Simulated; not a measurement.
## SnS (puckered layers in the stacking of the orthorhombic crystal): the gap up the ladder of methods

Aim: the gap of SnS (puckered layers in the stacking of the orthorhombic crystal) at several levels of theory on one structure, with the time that each takes.

Main program and level: unnamed code; density functionals, hybrids and G0W0, plane waves, PAW.

## (1) Set-up

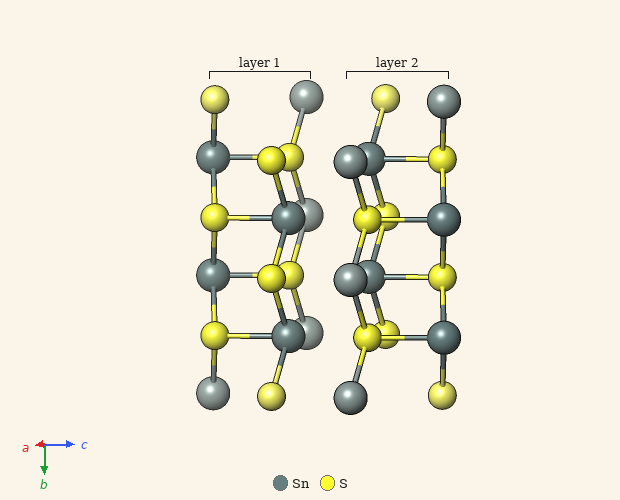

The starting structure, seen from the side, with the c axis across the page (tin teal, sulfur yellow). 1×2×1 cells are drawn. Some periodic images of atoms are drawn too.

The cell holds 8 atoms: 4 Sn and 4 S. Its edges and angles: a = 4.277 Å, b = 4.028 Å, c = 40.100 Å, α = 90.0°, β = 90.0°, γ = 90.0°. Regions: layer 1, 4 atoms (2 Sn and 2 S); layer 2, 4 atoms (2 Sn and 2 S). Vacuum lies along c.

The structure was relaxed with PBE-D3(BJ). The runs that relaxed it are not among those shown. The default PAW set here is soft_2. Its files were made with PBE. The Coulomb interaction is cut off across the vacuum.

## (2) PBE on the 4×6×1 mesh

Levels along a band path and on the mesh show where this functional puts the band edges.

This step: DFT, PBE, plane waves, PAW.

Contents of input.yaml:

```yaml
crystal:
  lattice:
    - [4.2770633389, 0.0, 0.0]
    - [0.0, 4.027955396, 0.0]
    - [0.0, 0.0, 40.1]
  atoms:
    - { symbol: Sn, position: [0.1001419708, 0.25, 0.394526042] }
    - { symbol: Sn, position: [0.6049063369, 0.75, 0.4670840176] }
    - { symbol: S, position: [0.5171980031, 0.75, 0.4024525329] }
    - { symbol: S, position: [0.0182043658, 0.25, 0.4589668621] }
    - { symbol: Sn, position: [0.8998580292, 0.75, 0.605473958] }
    - { symbol: Sn, position: [0.3950936631, 0.25, 0.5329159824] }
    - { symbol: S, position: [0.4828019969, 0.25, 0.5975474671] }
    - { symbol: S, position: [0.9817956342, 0.75, 0.5410331379] }
  periodic: [true, true, false]
kpoints:
  mp_grid: { grid: [4, 6, 1] }
  band_path:
    path: [[0, 0, 0], [0.5, 0, 0], [0.5, 0.5, 0], [0, 0.5, 0], [0, 0, 0]]
    npoints: 10
hamiltonian:
  xc: pbe
scf:
  occupations: { method: fermi_dirac, width: 0.02 }
  n_extra_bands: 6
output:
  eigenvalues: true
  write_density: true
  write_potential: true
  elf: true
  volumetric_format: npy
```

Run with:

```console
$ dft run input.yaml --threads 3 --pin off --max-ram 92160MiB --backend cuda --events-out ev --progress --plain --runs-dir out --devices 1 --max-vram 13GiB  # rebuilt from the run's record
```

Numbers of over 12 decimals in the logs are rounded to 6 here.

Log:

```text
scf.n_extra_bands = 6 over 40 filled bands (N_el = 80.0): the run solves 46 bands
GPUs: using 1 of 1 available (devices: 1).
Engine: dft, x86_64-unknown-linux-gnu
Pseudopotentials: kind: paw
Pseudopotential: Sn, paw, valence charge 14, recommended cutoff 420 eV (normal), Sn.paw
Pseudopotential: S, paw, valence charge 6, recommended cutoff 420 eV (normal), S.paw
Functional definition: PBE
  parameter kappa = 0.804
  parameter beta = 0.066725
  exchange = pbe_x(kappa = kappa, mu = beta*pi^2/3)
  correlation = pbe_c(beta = beta)
device memory: the entry about to start is reckoned to put 6.2 GiB on a device that reports 40.9 GiB free (of which the cap on the GPU budget leaves the run 13.0 GiB)
GPU FFT provider: cuFFT
GPU libraries: cuBLAS 13.8.2, cuFFT 12.4.0, cuSOLVER 12.3.4
Crystal: 8 atoms, lattice volume = 690.836 Å³
Basis set: ecut = 420 eV, 13477 PW (Γ)
Bands: 46, of which v1, the nominal top of the filled ones, is band 40 counted from 1 (39 counted from 0)
Symmetry: 4 space group operations
Space group: P21/m (ITA 11), of the structure as read, at distance tolerance 8.8e-5 Å
k-points: 12 of 24
Non-local potential: Sn, projectors of the file, l = 0: 2, l = 1: 2, l = 2: 2, l = 3: 2
Non-local potential: S, projectors of the file, l = 0: 2, l = 1: 2, l = 2: 2
PAW form: soft (Blöchl's): semilocal exchange-correlation on the pseudo side does not see the compensation charge
PAW one-centre angular grid: Sn, 590 points (default); XC on 64 Gauss nodes
PAW one-centre angular grid: S, 110 points (default); XC on 64 Gauss nodes
Initial density: superposition of atomic densities (neutral atoms: chi_scale 0, normalization atom), corrected by the library's trained network
Initial wavefunctions: pseudopotential atomic-orbital guess
GPU buffer pool allocated for 218700 grid points (all kernels)
GPU transforms: local potential and band sums: pruned to the plane-wave sphere, on 30×27×270
Functional: x = pbe(κ = 0.804, μ = 0.219515), c = pbe(β = 0.066725)
SCF iter   1: F=—  HF=-27708.540019 eV  |F-HF|=—  |Δ(HF+E_count)|=         —  Δρ=9.47e-4  dr2=1.66e-2  ethr=1.77e-3  ⟨swp⟩=14.1  Hψ=3323  notcnv=0
preconditioner: auto → Resta (q_TF=auto, 1.905 Å⁻¹)  ε∞=1.6  [insulator: Δε(μ)=1.082 eV  Ē_g=15.834 eV  σ=0.020 eV  W_gap=1.00  n_scr=80 (ndim 8)  ℏωp=12.6 eV  f_vac=0.690  D(μ)=0.00/eV (n_scr^D=0)  ε∞_Penn≈1.6  vacuum switching on, ρ_ref=1.8e-2 e/Å³]
SCF iter   2: F=—  HF=-27708.539834 eV  |F-HF|=—  |Δ(HF+E_count)|=   1.85e-4  Δρ=5.66e-4  dr2=2.12e-2  ethr=2.08e-5  ⟨swp⟩=5.4  Hψ=1681  notcnv=0  defer=20
SCF iter   3: F=—  HF=-27708.537883 eV  |F-HF|=—  |Δ(HF+E_count)|=   1.95e-3  Δρ=3.20e-4  dr2=2.96e-3  ethr=2.08e-5  ⟨swp⟩=3.5  Hψ=760  notcnv=0  defer=20
SCF iter   4: F=—  HF=-27708.537911 eV  |F-HF|=—  |Δ(HF+E_count)|=   2.78e-5  Δρ=1.48e-4  dr2=1.67e-4  ethr=3.70e-6  ⟨swp⟩=3.2  Hψ=782  notcnv=0  defer=20
SCF iter   5: F=—  HF=-27708.537955 eV  |F-HF|=—  |Δ(HF+E_count)|=   4.40e-5  Δρ=5.51e-5  dr2=2.26e-5  ethr=2.09e-7  ⟨swp⟩=3.2  Hψ=1187  notcnv=0  defer=20
SCF iter   6: F=—  HF=-27708.538430 eV  |F-HF|=—  |Δ(HF+E_count)|=   4.75e-4  Δρ=1.56e-5  dr2=1.27e-6  ethr=2.82e-8  ⟨swp⟩=3.1  Hψ=1140  notcnv=0  defer=20
SCF iter   7: F=-27708.538432 eV  HF=-27708.538432 eV  |F-HF|=6.86e-8  |Δ(HF+E_count)|=   1.79e-6  Δρ=3.78e-6  dr2=8.54e-8  ethr=1.25e-10  ⟨swp⟩=13.6  Hψ=2923  notcnv=0
SCF 1 converged in 7 iterations: F = -27708.538432 eV  dr2 = 8.54e-8
[...]
device memory: the entry about to start is reckoned to put 4.7 GiB on a device that reports 41.0 GiB free (of which the cap on the GPU budget leaves the run 13.0 GiB)
NSCF: frozen V_eff on 41 k-points
WARN: The output density's exchange-correlation potential varies sharply where the density is thin. Do not read a vacuum level from v_tot or v_xc, or from such a field of the output density. On a cell that repeats whose density bears no net charge and no dipole along the vacuum's axis use v_es (v_loc + v_h of the components); under efield.dipole_correction with no amplitude use v_es + v_field, which holds any externa [...]
SCF converged after 7 iterations
Free energy (F): -27708.538432 eV
Harris-Foulkes:  -27708.538432 eV  (|F-HF|=6.86e-8)
Internal energy: -27708.538432 eV  (E = F + TS)
E sigma→0 (E₀):  -27708.538432 eV
Fermi energy:    -3.831065 eV
--- Per-component energies (eV) ---
  E_band       = -1409.921272
  E_kinetic    = 1167.019803
  E_local      = -220055.778237  (includes V_loc(G=0)·N_el)
  E_nonlocal   = -16.528472
  E_hartree    = 109826.299953
  E_xc         = -1920.437416
  E_vxc        = -734.597369  (∫ρ·V_xc dr)
  E_paw        = -18935.366057  (= ΣΔE_a)
  E_vpaw       = -1422.644900  (= ΣTr[D̂ρ^β])
  E_aug_tail   = 0.000005  (compensation charges beyond the density's cutoff)
  E_ewald      = 102226.251990
  E_smearing   = -0.000000  (= −TS)
  E_closure    = -0.000000  (closes the sum)
  Σ components = -27708.538432   (vs F -27708.538432, Δ=0.00e0)
--- Band table (eV; the first three rows and the last of 12) ---
  k-point 0: bands = [... 36 lower, -6.3124, -6.2928, -4.9178, -4.7991, -3.1772, -1.8211 (-1.8211°), -1.3694 (-1.3694°), -1.2915 (-1.2915°), ... 2 higher]
  k-point 1: bands = [... 36 lower, -6.0517, -5.7182, -4.9587, -4.8701, -2.9492, -1.9751, -1.6667 (-1.6666°), -1.1573, ... 2 higher]
  k-point 2: bands = [... 36 lower, -5.6238, -5.3810, -5.0702, -4.7163, -3.2816, -2.5833, -2.2541, -2.0096, ... 2 higher]
  k-point 11: bands = [... 36 lower, -6.3722, -6.3722, -5.8810, -5.8810, -1.3391, -1.3391, -1.3007, -1.3007, ... 2 higher]
  ° read free of the cell's end (the report's vacuum.weakly_bound_levels)
```

It took 8.8 s on 1 × NVIDIA H100 80GB HBM3 (shared by 6 runs) with 3 threads of AMD EPYC 7R13 (Zen 3), shared host; peak memory 1.2 GiB; 20 s of CPU time.

The column dr2 measures how far the density is from self-consistency, as an energy; F and HF (Harris–Foulkes) agree once it is small.

This step gave:

```yaml
filled_bands: 40
gap: 1.059 eV
valence_top_at: X
conduction_bottom_at: k = (0.000, 0.350, 0.000)
least_direct_gap: 1.395 eV
cell_height: 40.1 Å
thickness_between_outer_atoms: 8.459 Å
ionisation_potential_top_face: 4.367 eV
electron_affinity_top_face: 3.307 eV
```

Over mesh and path the gap is 1.059 eV, from k = (0.500, 0.000, 0.000) to k = (0.000, 0.350, 0.000). The least direct gap found is 1.395 eV, at k = (0.450, 0.000, 0.000). On the 4×6×1 mesh alone the same run gives 1.085 eV, so that mesh misses an edge of PBE: 1.085 − 1.059 = +0.026 eV. The program's warnings for this run: xc potential rough in thin density.

## (3) PBE+SOC on the 4×6×1 mesh

This run has two-component orbitals with spin-orbit coupling.

This step: DFT, PBE with spin-orbit coupling, plane waves, PAW.

input.yaml, the sections that differ from step 2:

```yaml
kpoints:
  mp_grid: { grid: [4, 6, 1] }
  band_path:
    path:
      - [0.0, 0.0, 0.0]
      - [0.5, 0.0, 0.0]
      - [0.5, 0.5, 0.0]
      - [0.0, 0.5, 0.0]
      - [0.0, 0.35, 0.0]
      - [0.45, 0.0, 0.0]
    npoints: 1
scf:
  occupations: { method: fermi_dirac, width: 0.02 }
  n_extra_bands: 12
magnetization:
  noncollinear: true
  spin_orbit: true
output:
  eigenvalues: true
# crystal, hamiltonian: as in step 2
```

Log:

```text
[...]
GPUs: using 1 of 1 available (devices: 1).
[...]
non-collinear run that drives no moment, with spin-orbit: no starting moment large enough to seed its density (crystal.atoms[].spin), no starting occupations that ask for one, no magnetisation constraint and no magnetic field, so the semilocal B_xc is pinned to zero
[...]
GPU FFT provider: cuFFT
GPU libraries: cuBLAS 13.8.2, cuFFT 12.4.0, cuSOLVER 12.3.4
Crystal: 8 atoms, lattice volume = 690.836 Å³
Basis set: ecut = 420 eV, 13477 PW (Γ)
Bands: 92, of which v1, the nominal top of the filled ones, is band 80 counted from 1 (79 counted from 0)
Symmetry: 4 space group operations + 4 with time reversal
[...]
k-points: 12 of 24
Projection manifold: j_resolved (fully-relativistic pseudo-atomic orbitals)
[...]
GPU buffer pool allocated for 218700 grid points (all kernels)
[...]
site 4: m = (+0.0000, +0.0000, +0.0000) μB, |m| = 0.0000 μB  (R = 1.08 Å)
  site 5: m = (+0.0000, +0.0000, +0.0000) μB, |m| = 0.0000 μB  (R = 1.08 Å)
  site 6: m = (+0.0000, +0.0000, +0.0000) μB, |m| = 0.0000 μB  (R = 1.08 Å)
  site 7: m = (+0.0000, +0.0000, +0.0000) μB, |m| = 0.0000 μB  (R = 1.08 Å)
Free energy (F): -27717.087310 eV
[...]
Internal energy: -27717.087310 eV  (E = F + TS)
E sigma→0 (E₀):  -27717.087310 eV
Fermi energy:    -3.848955 eV
[...]
--- Band table (eV; the first three rows and the last of 12) ---
  k-point 0: bands = [... 76 lower, -4.9242, -4.9242, -4.8052, -4.8052, -3.2024, -3.2024, -1.8483 (-1.8483°), -1.8483 (-1.8483°), ... 8 higher]
  k-point 1: bands = [... 76 lower, -4.9641, -4.9641, -4.8751, -4.8751, -2.9838, -2.9838, -1.9942, -1.9942, ... 8 higher]
  k-point 2: bands = [... 76 lower, -5.0734, -5.0734, -4.7226, -4.7226, -3.3121, -3.3121, -2.6277, -2.6277, ... 8 higher]
  k-point 11: bands = [... 76 lower, -5.8872, -5.8872, -5.8872, -5.8872, -1.4006, -1.4006, -1.4006, -1.4006, ... 8 higher]
  ° read free of the cell's end (the report's vacuum.weakly_bound_levels)
[key lines of the parts left out:]
SCF converged after 10 iterations
Magnetization: |M| = 0.0000 μB,  M = (+0.0000, +0.0000, +0.0000) μB
```

The job ended after 9.8 s (1 × NVIDIA H100 80GB HBM3 (shared by 6 runs) with 3 threads; peak memory 1.3 GiB; 17 s of CPU time).

Numbers from this step:

```yaml
gap: 1.036 eV
valence_top_at: X
conduction_bottom_at: k = (0.000, 0.350, 0.000)
least_direct_gap: 1.348 eV
cell_height: 40.1 Å
thickness_between_outer_atoms: 8.459 Å
ionisation_potential_top_face: 4.372 eV
electron_affinity_top_face: 3.336 eV
```

Over mesh and listed points the gap is 1.036 eV, from k = (0.500, 0.000, 0.000) to k = (0.000, 0.350, 0.000). The least direct gap found is 1.348 eV, at k = (0.450, 0.000, 0.000). On the 4×6×1 mesh alone the same run gives 1.060 eV, so that mesh misses an edge of PBE+SOC: 1.060 − 1.036 = +0.024 eV. PBE+SOC against PBE: 1.036 − 1.059 = −0.023 eV, with the same mesh, set of files (read in its fully relativistic form for the spin-orbit run) and cutoff, and both edges at the same k points. The spin-orbit run sees mesh and listed points alone, so its gap is an upper bound: the coupling can move an edge off these points, and the change over the zone, its sign included where it is small, is not known.

## (4) HSE06 on the 4×6×1 mesh

HSE06 mixes in a quarter of exact exchange at short range.

This step: DFT, HSE06, plane waves, PAW.

Edit input.yaml of step 3 so:

```diff
@@ -27,9 +27,6 @@
 hamiltonian:
-  xc: pbe
+  xc: hse06
 scf:
-  occupations: { method: fermi_dirac, width: 0.02 }
-  n_extra_bands: 12
-magnetization:
-  noncollinear: true
-  spin_orbit: true
+  occupations: { method: fixed }
+  n_extra_bands: 6
 output:
```

Log:

```text
[...]
GPUs: using 1 of 1 available (devices: 1).
[...]
davidson cushion auto → on  (no smearing: the cushion is to keep the highest requested band from converging to the state above it; pin scf.eigensolver.cushion to override)
[...]
GPU FFT provider: cuFFT
GPU libraries: cuBLAS 13.8.2, cuFFT 12.4.0, cuSOLVER 12.3.4
Crystal: 8 atoms, lattice volume = 690.836 Å³
Basis set: ecut = 420 eV, 13477 PW (Γ)
[...]
k-point 0: bands = [... 36 lower, -6.9559, -6.9136, -5.4017, -5.2294, -2.9850, -1.5790, -1.0998, -1.0426, ... 2 higher]
  k-point 1: bands = [... 36 lower, -6.6354, -6.1919, -5.4386, -5.2725, -2.7346, -1.7352, -1.4062, -0.7916, ... 2 higher]
  k-point 2: bands = [... 36 lower, -6.1368, -5.8114, -5.5100, -5.0652, -3.1180, -2.3610, -1.9812, -1.7631, ... 2 higher]
  k-point 11: bands = [... 36 lower, -6.9966, -6.9966, -6.4619, -6.4619, -1.0353, -1.0353, -0.9806, -0.9806, ... 2 higher]
  the weakly bound empty levels are not read free of the cell's end (exact_exchange)
[key lines of the parts left out:]
Free energy (F): -27726.820375 eV
Fermi energy:    -4.584768 eV
```

Run time: 55 s. Hardware: 1 × NVIDIA H100 80GB HBM3 (shared by 6 runs) with 3 threads; peak memory 2.1 GiB.

This step gave:

```yaml
gap: 1.442 eV
valence_top_at: X
conduction_bottom_at: k = (0.000, 0.350, 0.000)
least_direct_gap: 1.821 eV
ionisation_potential_top_face: 4.585 eV
electron_affinity_top_face: 3.143 eV
exact_exchange_fraction: 0.25
```

Over mesh and listed points the gap is 1.442 eV, from k = (0.500, 0.000, 0.000) to k = (0.000, 0.350, 0.000). The least direct gap found is 1.821 eV, at k = (0.450, 0.000, 0.000). On the 4×6×1 mesh alone the same run gives 1.467 eV, so that mesh misses an edge of HSE06: 1.467 − 1.442 = +0.025 eV. HSE06 against PBE: 1.442 − 1.059 = +0.383 eV, with the same mesh, files and cutoff, and both edges at the same k points.

[end of part 1 of 2]

[Paths, hosts, dates, memory and timing lines, banners, echoed tables and standing remarks are left out of the program output.]

[Logs are printed without paths, hosts, clocks, repeated set-up lines and the standing remarks that a program may print on its own settings, such as how far it seeks lower states.]

[Runs of the session that timed out or met a known fault of the program may be left out.]

[Cells called generated may have been cut or substituted from an entry of the Crystallography Open Database or the Materials Project.]

[Hosts, paths, dates, database ids (printed as entryN), source tags and the programs' standing remarks are cut or masked in the printed files.]
